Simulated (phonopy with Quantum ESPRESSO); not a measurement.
# Atomic motion in the optical modes of MoS₂

Two layers of MoS₂. The arrows show how the atoms move in one of the vibrations at the zone centre; half a period later all arrows turn round. Modes computed with PBEsol+D3 in Quantum ESPRESSO and phonopy by finite displacements in a 1 × 1 × 1 supercell.

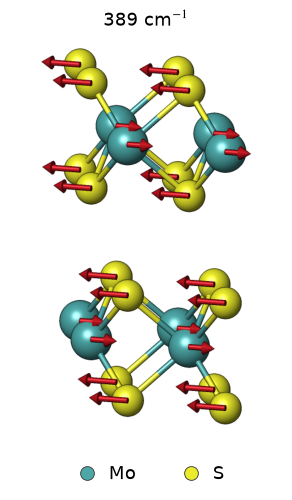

The mode at 389 cm⁻¹ is twofold, so the motion can also point elsewhere; in it S has 60 % of the kinetic energy.

The run (Quantum ESPRESSO, forces on displaced supercells, PBEsol+D3, MoS2, 6 atoms, k-mesh 9×9×1, supercell 1×1×1) took 3.4 min on 8 threads of AMD EPYC 7B13 (Zen 3), shared host.

[This study's Quantum ESPRESSO runs used version 7.5.]
